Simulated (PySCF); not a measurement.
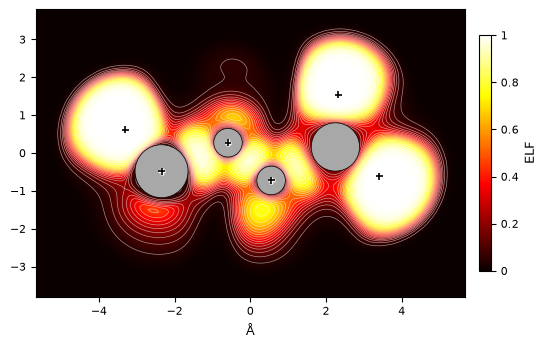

The electron localisation function on a plane through atoms (crosses mark nuclei in the plane; grey discs cover the cores).

These are results of PySCF 2.14.0, PBE0/def2-SVPD, SCF density, gas phase, not measurements.

Candidates:
A. C2H9ClGeSi (SMILES [SiH3][C@H](Cl)[CH2][GeH3])
B. C4H7B

Question: Which candidate gave the map?

Answer: Candidate A: C2H9ClGeSi on the plane of atoms Si1, C2 and C4, which holds Si, C and H. C–C (1.51 Å): the ELF peaks at about 0.95 between the atoms: a covalent bond. C–Si (1.91 Å): the ELF peaks at about 1 between the atoms: a covalent bond.

Time and hardware: of two timed runs behind this (TDDFT PBE0/def2-SVPD), the shorter needed 16 s of wall time and the longer 46 s, on one thread of Arm Neoverse V2. Shared hosts.
